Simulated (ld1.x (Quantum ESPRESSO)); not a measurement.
# A PAW potential for S, from input to tests

Do these settings give a usable potential? It is generated, then checked for transferability, scattering, ghosts and hardness.

Method: ld1.x (Quantum ESPRESSO) 7.5, BLYP, scalar-relativistic.

**1. The atom and the settings**

The settings as typed:

| Quantity | Value |
| --- | --- |
| element | sulfur (S, Z = 16) |
| type | PAW |
| frozen core | [He] |
| valence charge | 14 |
| reference configuration | 2s2 2p6 3s2 3p4 |
| partial waves | 2s (bound): rcut 0.65, rcutus 0.70 bohr; 3s (bound): rcut 0.65, rcutus 0.70 bohr; 2p (bound): rcut 0.80, rcutus 0.85 bohr; 3p (bound): rcut 0.80, rcutus 0.85 bohr; 3d channel at -0.2 Ry: rcut 0.55, rcutus 0.75 bohr |
| local potential | all-electron potential smoothed inside 0.55 bohr (lloc = -2) |
| core correction | Bessel-smoothed model core, default radius (core density twice the valence density) |
| augmentation charge | PSQ, inside the norm-conserving radii |

**2. Generating the potential**

File S.in:

```
 &input
   title='S', zed=16., rel=1, dft='BLYP', iswitch=3,
   config='[Ne] 3s2 3p4 3d-2',
   nld=3, rlderiv=0.95, eminld=-18.0, emaxld=5.0, deld=0.04
 /
 &inputp
   pseudotype=3, lpaw=.true., tm=.true., lloc=-2, rcloc=0.55,
   nlcc=.true., new_core_ps=.true.,
   which_augfun='PSQ', rmatch_augfun_nc=.true.,
   file_pseudopw='S.UPF', file_wfcaegen='ae.wfc', file_wfcncgen='nc.wfc', file_beta='beta', file_chi='chi', file_wfcusgen='us.wfc'
 /
5
2S  1  0   2.00   0.00  0.65  0.70  0.0
3S  2  0   2.00   0.00  0.65  0.70  0.0
2P  2  1   6.00   0.00  0.80  0.85  0.0
3P  3  1   4.00   0.00  0.80  0.85  0.0
3D  3  2  -2.00  -0.20  0.55  0.75  0.0
 &test
   configts(1)='2s2 2p6 3s2 3p4'
 /
```

Command:

```
$ ld1.x < S.in > S.out
```

The output, S.out (without the banner and most projector matrices):

```text
     Program LD1 v.7.5

     !!!!!!!!!!!!!!!!!!! WARNING !!!!!!!!!!!!!!!!!!!!!!!
     Message from routine ld1_readin:
     US requires at least two energies per channel 3D
     !!!!!!!!!!!!!!!!!!!!!!!!!!!!!!!!!!!!!!!!!!!!!!!!!!!
     --------------------------- All-electron run ----------------------------

     S
     scalar relativistic calculation

     atomic number is 16.00
     dft =BLYP   lsd =0 sic =0 latt =0  beta=0.20 tr2=1.0E-14
     Exchange-correlation= BLYP
                           (   1   3   1   3   0   0   0)
     mesh =1151 r(mesh) =  99.72449 a.u. xmin = -7.00 dx = 0.01250
     1 Ry =  13.60569312 eV, c = 137.03599908

     n l     nl                  e(Ry)          e(Ha)          e(eV)
     1 0     1S 1( 2.00)      -176.9405       -88.4703     -2407.3985
     2 0     2S 1( 2.00)       -15.5499        -7.7749      -211.5669
     2 1     2P 1( 6.00)       -11.5080        -5.7540      -156.5738
     3 0     3S 1( 2.00)        -1.2578        -0.6289       -17.1130
     3 1     3P 1( 4.00)        -0.5046        -0.2523        -6.8655

     final scf error:  5.2E-15 reached in  24 iterations

     Etot =    -798.464033 Ry,    -399.232017 Ha,  -10863.656607 eV

     Ekin =     801.566152 Ry,     400.783076 Ha,   10905.863086 eV
     Encl =   -1903.371693 Ry,    -951.685847 Ha,  -25896.691155 eV
     Eh   =     354.648198 Ry,     177.324099 Ha,    4825.234545 eV
     Exc  =     -51.306690 Ry,     -25.653345 Ha,    -698.063083 eV

     normalization and overlap integrals

     s(1S/1S) =  1.000000  <r> =   0.0969  <r2> =    0.0126  r(max) =   0.0633
     s(2S/2S) =  1.000000  <r> =   0.4795  <r2> =    0.2737  r(max) =   0.3877
     s(2P/2P) =  1.000000  <r> =   0.4427  <r2> =    0.2452  r(max) =   0.3254
     s(3S/3S) =  1.000000  <r> =   1.6906  <r2> =    3.3335  r(max) =   1.4048
     s(3P/3P) =  1.000000  <r> =   2.0794  <r2> =    5.2344  r(max) =   1.5919

     ------------------------ End of All-electron run ------------------------

     --------------------- Generating PAW atomic setup --------------------

      Generating local potential from pseudized AE potential:
      Matching radius rcloc =   0.5500
      Enforcing V''(0)=0 (lloc=-2)

      Local pseudo, rcloc= 0.550 Estimated cut-off energy=    98.72 Ry

      Computing core charge for nlcc:

       r > 0.13 : true rho core
      Core charge pseudized with two Bessel functions
      Integrated core pseudo-charge :   1.67
      Wfc-us  2S rcutus= 0.706  Estimated cut-off energy=   102.74 Ry
      Wfc-us  3S rcutus= 0.706  Estimated cut-off energy=   203.49 Ry
      Wfc-us  2P rcutus= 0.841  Estimated cut-off energy=   118.18 Ry
      Wfc-us  3P rcutus= 0.841  Estimated cut-off energy=   229.68 Ry
      Wfc-us  3D rcutus= 0.743  Estimated cut-off energy=   189.40 Ry

     Required augmentation: PSQ   radius:    0.850000

     Q pseudized with Bessel functions
     Expected ecutrho=    1214.1292 due to l1=  2   l2=  2

     Estimated PAW energy = -324.083157 Ryd

     The PAW screened D coefficients
     4.13085     1.92865     0.00000     0.00000     0.00000
     1.92865     0.52029     0.00000     0.00000     0.00000
     0.00000     0.00000    -9.97008    -1.43792     0.00000
     0.00000     0.00000    -1.43792    -3.19529     0.00000
     0.00000     0.00000     0.00000     0.00000    -0.20905

     The PAW descreened D coefficients (US)
    -1.47991    -1.34592     0.00000     0.00000     0.00000
    -1.34592    -1.94435     0.00000     0.00000     0.00000
     0.00000     0.00000     5.61563    -2.85162     0.00000
     0.00000     0.00000    -2.85162    -7.16740     0.00000
     0.00000     0.00000     0.00000     0.00000    -0.20961

     ------------------- End of pseudopotential generation -------------------

     [... the all-electron block is printed once more ...]


     Computing logarithmic derivative in   0.94760
     Computing logarithmic derivative in   0.94760
     Computing the partial wave expansion
     R is outside the sphere for l=    0 j= 0.00
     R is outside the sphere for l=    0 j= 0.00
     R is outside the sphere for l=    1 j= 0.00
     R is outside the sphere for l=    1 j= 0.00
     R is outside the sphere for l=    2 j= 0.00

     ---------------------- Testing the pseudopotential ----------------------

     S
     scalar relativistic calculation

     atomic number is 16.00   valence charge is 14.00
     dft = SLA  LYP  B88  BLYP   lsd =0 sic =0 latt =0  beta=0.20 tr2=1.0E-14
     mesh =1151 r(mesh) =  99.72449 xmin = -7.00 dx = 0.01250

     n l     nl             e AE (Ry)        e PS (Ry)    De AE-PS (Ry)
     1 0     2S   1( 2.00)      -15.54988      -15.54929       -0.00059
     2 1     2P   1( 6.00)      -11.50796      -11.50729       -0.00067
     2 0     3S   1( 2.00)       -1.25778       -1.25771       -0.00007
     3 1     3P   1( 4.00)       -0.50460       -0.50456       -0.00004

     eps = 4.6E-15  iter = 16

     Etot =    -798.464033 Ry,    -399.232017 Ha,  -10863.656607 eV
     Etotps =  -324.082843 Ry,    -162.041421 Ha,   -4409.371704 eV

     Ekin =     312.515077 Ry,     156.257538 Ha,    4251.984228 eV
     Encl =    -793.256483 Ry,    -396.628241 Ha,  -10792.804272 eV
     Ehrt =     207.966414 Ry,     103.983207 Ha,    2829.527204 eV
     Ecxc =     -51.307850 Ry,     -25.653925 Ha,    -698.078864 eV
     (Ecc =     -13.400538 Ry,      -6.700269 Ha,    -182.323602 eV)

     ---------------------- End of pseudopotential test ----------------------
```

Wall time 2.5 s (1 thread, shared host). (Generation and the later configuration tests together.)

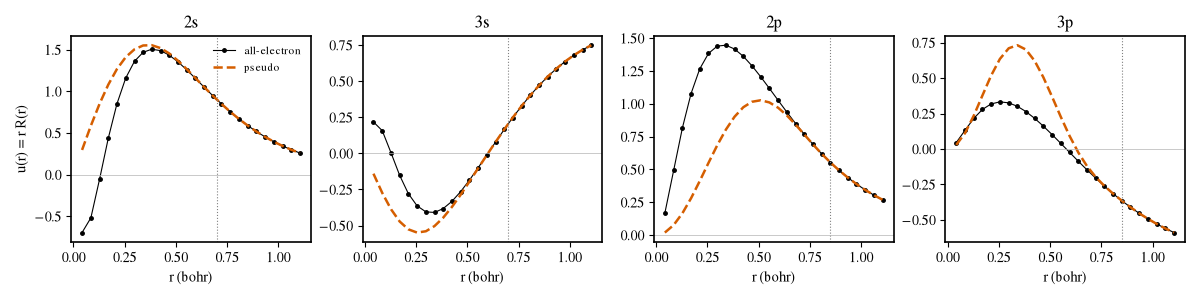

Bound waves of the atom and their pseudo partners (2s, 3s, 2p, 3p), with the matching radii dotted. The curves join 26 sampled radii.

**3. Transferability test**

File S.test.in:

```
 &input
   title='S', zed=16., rel=1, dft='BLYP', iswitch=2,
   config='[Ne] 3s2 3p4 3d-2'
 /
 &test
   file_pseudo='S.UPF', nconf=8,
   configts(1)='2s2 2p6 3s2 3p4',
   configts(2)='2s2 2p6 3s2 3p3',
   configts(3)='2s2 2p6 3s2 3p2',
   configts(4)='2s2 2p6 3s2 3p1',
   configts(5)='2s2 2p6 3s1 3p4',
   configts(6)='2s2 2p6 3s2 3p3.5',
   configts(7)='2s2 2p6 3s1 3p5',
   configts(8)='2s2 2p6 3s2 3p0'
 /
```

Command:

```
$ ld1.x < S.test.in > S.test.out
```

S.test.out, the pseudopotential blocks:

```text
     ---------------------- Testing the pseudopotential ----------------------

     S
     scalar relativistic calculation

     atomic number is 16.00   valence charge is 14.00
     dft =SLA  LYP  B88  BLYP   lsd =0 sic =0 latt =0  beta=0.20 tr2=1.0E-14
     mesh =1151 r(mesh) =  99.72449 xmin = -7.00 dx = 0.01250

     n l     nl             e AE (Ry)        e PS (Ry)    De AE-PS (Ry)
     1 0     2S   1( 2.00)      -15.54988      -15.54929       -0.00059
     2 1     2P   1( 6.00)      -11.50796      -11.50729       -0.00067
     2 0     3S   1( 2.00)       -1.25778       -1.25771       -0.00007
     3 1     3P   1( 4.00)       -0.50460       -0.50456       -0.00004

     eps = 4.3E-15  iter = 16

     Etot =    -798.464033 Ry,    -399.232017 Ha,  -10863.656607 eV
     Etotps =  -324.082843 Ry,    -162.041421 Ha,   -4409.371704 eV

     Ekin =     312.515077 Ry,     156.257538 Ha,    4251.984233 eV
     Encl =    -793.256483 Ry,    -396.628242 Ha,  -10792.804278 eV
     Ehrt =     207.966414 Ry,     103.983207 Ha,    2829.527204 eV
     Ecxc =     -51.307850 Ry,     -25.653925 Ha,    -698.078864 eV
     (Ecc =     -13.400538 Ry,      -6.700269 Ha,    -182.323602 eV)

     ---------------------- End of pseudopotential test ----------------------

     ---------------------- Testing the pseudopotential ----------------------

     S
     scalar relativistic calculation

     atomic number is 16.00   valence charge is 14.00
     dft =SLA  LYP  B88  BLYP   lsd =0 sic =0 latt =0  beta=0.20 tr2=1.0E-14
     mesh =1151 r(mesh) =  99.72449 xmin = -7.00 dx = 0.01250

     n l     nl             e AE (Ry)        e PS (Ry)    De AE-PS (Ry)
     1 0     2S   1( 2.00)      -16.41187      -16.41130       -0.00057
     2 1     2P   1( 6.00)      -12.37194      -12.37131       -0.00063
     2 0     3S   1( 2.00)       -2.01889       -2.01877       -0.00011
     3 1     3P   1( 3.00)       -1.22329       -1.22322       -0.00008

     eps = 2.8E-15  iter = 17

     Etot =    -797.610047 Ry,    -398.805023 Ha,  -10852.037531 eV
     Etotps =  -323.228846 Ry,    -161.614423 Ha,   -4397.752492 eV
     dEtot_ae =       0.853986 Ry
     dEtot_ps =       0.853996 Ry,   Delta E=      -0.000010 Ry

     Ekin =     311.686956 Ry,     155.843478 Ha,    4240.717070 eV
     Encl =    -781.078731 Ry,    -390.539365 Ha,  -10627.117517 eV
     Ehrt =     196.843762 Ry,      98.421881 Ha,    2678.195812 eV
     Ecxc =     -50.680833 Ry,     -25.340416 Ha,    -689.547857 eV
     (Ecc =     -13.400538 Ry,      -6.700269 Ha,    -182.323602 eV)

     ---------------------- End of pseudopotential test ----------------------

     ---------------------- Testing the pseudopotential ----------------------

     S
     scalar relativistic calculation

     atomic number is 16.00   valence charge is 14.00
     dft =SLA  LYP  B88  BLYP   lsd =0 sic =0 latt =0  beta=0.20 tr2=1.0E-14
     mesh =1151 r(mesh) =  99.72449 xmin = -7.00 dx = 0.01250

     n l     nl             e AE (Ry)        e PS (Ry)    De AE-PS (Ry)
     1 0     2S   1( 2.00)      -17.43979      -17.43949       -0.00030
     2 1     2P   1( 6.00)      -13.40369      -13.40337       -0.00032
     2 0     3S   1( 2.00)       -2.88425       -2.88408       -0.00017
     3 1     3P   1( 2.00)       -2.04643       -2.04632       -0.00011

     eps = 4.6E-15  iter = 12

     Etot =    -795.982992 Ry,    -397.991496 Ha,  -10829.900322 eV
     Etotps =  -321.601767 Ry,    -160.800883 Ha,   -4375.614949 eV
     dEtot_ae =       2.481041 Ry
     dEtot_ps =       2.481076 Ry,   Delta E=      -0.000035 Ry

     Ekin =     310.111501 Ry,     155.055751 Ha,    4219.281921 eV
     Encl =    -766.368330 Ry,    -383.184165 Ha,  -10426.972322 eV
     Ehrt =     184.593161 Ry,      92.296581 Ha,    2511.517905 eV
     Ecxc =     -49.938099 Ry,     -24.969050 Ha,    -679.442452 eV
     (Ecc =     -13.400538 Ry,      -6.700269 Ha,    -182.323602 eV)

     ---------------------- End of pseudopotential test ----------------------

     ---------------------- Testing the pseudopotential ----------------------

     S
     scalar relativistic calculation

     atomic number is 16.00   valence charge is 14.00
     dft =SLA  LYP  B88  BLYP   lsd =0 sic =0 latt =0  beta=0.20 tr2=1.0E-14
     mesh =1151 r(mesh) =  99.72449 xmin = -7.00 dx = 0.01250

     n l     nl             e AE (Ry)        e PS (Ry)    De AE-PS (Ry)
     1 0     2S   1( 2.00)      -18.61243      -18.61282        0.00040
     2 1     2P   1( 6.00)      -14.58230      -14.58267        0.00037
     2 0     3S   1( 2.00)       -3.83165       -3.83136       -0.00029
     3 1     3P   1( 1.00)       -2.95383       -2.95367       -0.00016

     eps = 7.9E-15  iter = 15

     Etot =    -793.489392 Ry,    -396.744696 Ha,  -10795.973161 eV
     Etotps =  -319.108130 Ry,    -159.554065 Ha,   -4341.687291 eV
     dEtot_ae =       4.974642 Ry
     dEtot_ps =       4.974713 Ry,   Delta E=      -0.000071 Ry

     Ekin =     307.705421 Ry,     153.852710 Ha,    4186.545524 eV
     Encl =    -749.376431 Ry,    -374.688215 Ha,  -10195.785750 eV
     Ehrt =     171.677896 Ry,      85.838948 Ha,    2335.796769 eV
     Ecxc =     -49.115016 Ry,     -24.557508 Ha,    -668.243834 eV
     (Ecc =     -13.400538 Ry,      -6.700269 Ha,    -182.323602 eV)

     ---------------------- End of pseudopotential test ----------------------

     ---------------------- Testing the pseudopotential ----------------------

     S
     scalar relativistic calculation

     atomic number is 16.00   valence charge is 14.00
     dft =SLA  LYP  B88  BLYP   lsd =0 sic =0 latt =0  beta=0.20 tr2=1.0E-14
     mesh =1151 r(mesh) =  99.72449 xmin = -7.00 dx = 0.01250

     n l     nl             e AE (Ry)        e PS (Ry)    De AE-PS (Ry)
     1 0     2S   1( 2.00)      -16.51191      -16.51142       -0.00049
     2 1     2P   1( 6.00)      -12.47063      -12.46997       -0.00065
     2 0     3S   1( 1.00)       -2.06777       -2.06763       -0.00014
     3 1     3P   1( 4.00)       -1.26489       -1.26480       -0.00009

     eps = 1.2E-15  iter = 19

     Etot =    -796.810764 Ry,    -398.405382 Ha,  -10841.162732 eV
     Etotps =  -322.429586 Ry,    -161.214793 Ha,   -4386.877996 eV
     dEtot_ae =       1.653269 Ry
     dEtot_ps =       1.653257 Ry,   Delta E=       0.000012 Ry

     Ekin =     310.926226 Ry,     155.463113 Ha,    4230.366820 eV
     Encl =    -778.582052 Ry,    -389.291026 Ha,  -10593.148475 eV
     Ehrt =     195.806365 Ry,      97.903183 Ha,    2664.081317 eV
     Ecxc =     -50.580125 Ry,     -25.290062 Ha,    -688.177658 eV
     (Ecc =     -13.400538 Ry,      -6.700269 Ha,    -182.323602 eV)

     ---------------------- End of pseudopotential test ----------------------

     ---------------------- Testing the pseudopotential ----------------------

     S
     scalar relativistic calculation

     atomic number is 16.00   valence charge is 14.00
     dft =SLA  LYP  B88  BLYP   lsd =0 sic =0 latt =0  beta=0.20 tr2=1.0E-14
     mesh =1151 r(mesh) =  99.72449 xmin = -7.00 dx = 0.01250

     n l     nl             e AE (Ry)        e PS (Ry)    De AE-PS (Ry)
     1 0     2S   1( 2.00)      -15.95817      -15.95756       -0.00060
     2 1     2P   1( 6.00)      -11.91703      -11.91636       -0.00067
     2 0     3S   1( 2.00)       -1.62331       -1.62322       -0.00009
     3 1     3P   1( 3.50)       -0.84911       -0.84905       -0.00006

     eps = 4.8E-15  iter = 11

     Etot =    -798.126970 Ry,    -399.063485 Ha,  -10859.070625 eV
     Etotps =  -323.745777 Ry,    -161.872889 Ha,   -4404.785696 eV
     dEtot_ae =       0.337063 Ry
     dEtot_ps =       0.337065 Ry,   Delta E=      -0.000002 Ry

     Ekin =     312.188239 Ry,     156.094119 Ha,    4247.537373 eV
     Encl =    -787.508083 Ry,    -393.754042 Ha,  -10714.593310 eV
     Ehrt =     202.585635 Ry,     101.292818 Ha,    2756.317984 eV
     Ecxc =     -51.011568 Ry,     -25.505784 Ha,    -694.047743 eV
     (Ecc =     -13.400538 Ry,      -6.700269 Ha,    -182.323602 eV)

     ---------------------- End of pseudopotential test ----------------------

     ---------------------- Testing the pseudopotential ----------------------

     S
     scalar relativistic calculation

     atomic number is 16.00   valence charge is 14.00
     dft =SLA  LYP  B88  BLYP   lsd =0 sic =0 latt =0  beta=0.20 tr2=1.0E-14
     mesh =1151 r(mesh) =  99.72449 xmin = -7.00 dx = 0.01250

     n l     nl             e AE (Ry)        e PS (Ry)    De AE-PS (Ry)
     1 0     2S   1( 2.00)      -15.65318      -15.65274       -0.00044
     2 1     2P   1( 6.00)      -11.61008      -11.60947       -0.00061
     2 0     3S   1( 1.00)       -1.30744       -1.30734       -0.00009
     3 1     3P   1( 5.00)       -0.54434       -0.54430       -0.00004

     eps = 4.1E-15  iter = 15

     Etot =    -797.705815 Ry,    -398.852907 Ha,  -10853.340521 eV
     Etotps =  -323.324640 Ry,    -161.662320 Ha,   -4399.055837 eV
     dEtot_ae =       0.758218 Ry
     dEtot_ps =       0.758202 Ry,   Delta E=       0.000016 Ry

     Ekin =     311.792744 Ry,     155.896372 Ha,    4242.156399 eV
     Encl =    -790.776750 Ry,    -395.388375 Ha,  -10759.065790 eV
     Ehrt =     206.866960 Ry,     103.433480 Ha,    2814.568381 eV
     Ecxc =     -51.207595 Ry,     -25.603798 Ha,    -696.714827 eV
     (Ecc =     -13.400538 Ry,      -6.700269 Ha,    -182.323602 eV)

     ---------------------- End of pseudopotential test ----------------------

     ---------------------- Testing the pseudopotential ----------------------

     S
     scalar relativistic calculation

     atomic number is 16.00   valence charge is 14.00
     dft =SLA  LYP  B88  BLYP   lsd =0 sic =0 latt =0  beta=0.20 tr2=1.0E-14
     mesh =1151 r(mesh) =  99.72449 xmin = -7.00 dx = 0.01250

     n l     nl             e AE (Ry)        e PS (Ry)    De AE-PS (Ry)
     1 0     2S   1( 2.00)      -19.91708      -19.91879        0.00170
     2 1     2P   1( 6.00)      -15.89533      -15.89690        0.00157
     2 0     3S   1( 2.00)       -4.84524       -4.84471       -0.00054
     3 1     3P   1( 0.00)       -3.93073       -3.93046       -0.00027

     eps = 4.5E-15  iter = 13

     Etot =    -790.052494 Ry,    -395.026247 Ha,  -10749.211789 eV
     Etotps =  -315.671213 Ry,    -157.835606 Ha,   -4294.925645 eV
     dEtot_ae =       8.411539 Ry
     dEtot_ps =       8.411630 Ry,   Delta E=      -0.000091 Ry

     Ekin =     304.406112 Ry,     152.203056 Ha,    4141.656148 eV
     Encl =    -730.250978 Ry,    -365.125489 Ha,   -9935.570712 eV
     Ehrt =     158.415869 Ry,      79.207934 Ha,    2155.357693 eV
     Ecxc =     -48.242215 Ry,     -24.121108 Ha,    -656.368774 eV
     (Ecc =     -13.400538 Ry,      -6.700269 Ha,    -182.323602 eV)

     ---------------------- End of pseudopotential test ----------------------
```

The tests as a table, with energies relative to 2s2 2p6 3s2 3p4.

| valence configuration | charge | ΔE all-electron (eV) | error AE − PS (meV) |
| --- | --- | --- | --- |
| 2s2 2p6 3s2 3p3 | +1 | 11.619 | -0.1 |
| 2s2 2p6 3s2 3p2 | +2 | 33.756 | -0.5 |
| 2s2 2p6 3s2 3p1 | +3 | 67.683 | -1.0 |
| 2s2 2p6 3s1 3p4 | +1 | 22.494 | +0.2 |
| 2s2 2p6 3s2 3p3.5 | +0.5 | 4.586 | 0.0 |
| 2s2 2p6 3s1 3p5 | 0 | 10.316 | +0.2 |
| 2s2 2p6 3s2 3p0 | +4 | 114.445 | -1.2 |

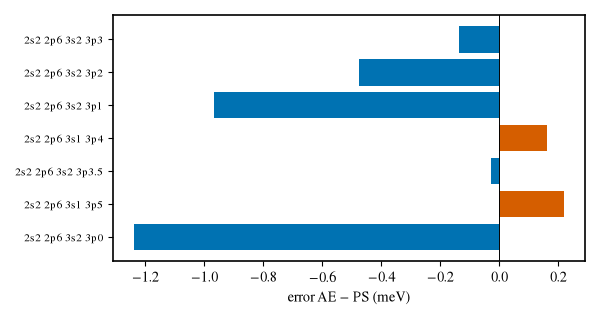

Error of the potential in each test configuration.

**4. Scattering by logarithmic derivatives**

Taken from the files of the generation run. The phase is arctan(r·u′/u) with u = r·R, unwrapped, with energies in Ry. A pole is an energy at which the radial function vanishes at the test radius. The pseudo phase is shifted by a multiple of π to meet the all-electron one at the reference energy. Levels narrower than the energy grid can be missing from the poles. Left out: s, where the overlap operator is not positive , so their phases aren't trusted. The last column is the largest difference on the grid between −1 and +1 Ry.

| channel | radius (bohr) | reference (Ry) | poles AE | poles PS | window around the reference with phases within 0.05 rad (Ry) | largest difference near zero (rad) |
| --- | --- | --- | --- | --- | --- | --- |
| p | 0.95 | -0.50 | -10.34 | -10.34 | the whole range | 0.000 |
| d | 0.95 | -0.20 | none | none | the whole range | 0.000 |

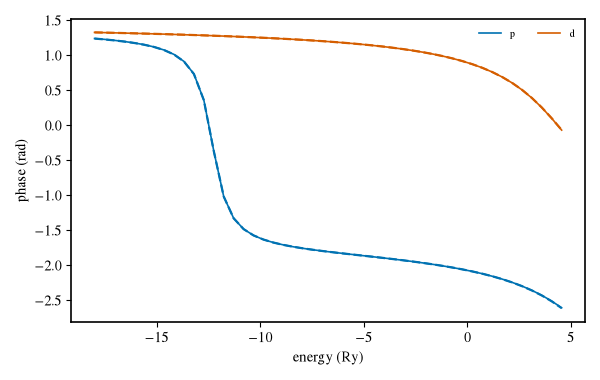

Phases by channel: all-electron solid, pseudo dashed.

**5. Cutoff and ghost test in a Bessel basis**

A separate test, outside the generator: the pseudo-atom's Hamiltonian at the reference potential is diagonalised in spherical Bessel functions j_l(qr) that vanish at 20 bohr, with q² up to the cutoff.

No cutoffs are read. The overlap operator is not positive in s (lowest eigenvalue -0.259), so the test is not defined there. The ghost test is not conclusive.

**6. Summary of results**

| quantity | value |
| --- | --- |
| cutoffs | not determined |
| bound ghosts | not determined |
| largest test error (AE − PS) | -1.2 meV, for 2s2 2p6 3s2 3p0 |
| largest phase difference near zero energy, channels read | 0.000 rad |
| lowest eigenvalue of the overlap (Bessel basis) | -0.259 (s) |
| density cutoff estimated by the generator | 1214 Ry |

In words: The overlap operator is not positive definite in s, so a plane-wave run would break down once the basis is large enough. The worst unpolarised test, 2s2 2p6 3s2 3p0, is off by 1.2 meV on 114.4 eV; by total energies transferability rates as very good. No cutoffs are read. Ghosts could not be judged. Near zero energy the phases of the channels with partial waves that could be evaluated agree within 0.001 rad.
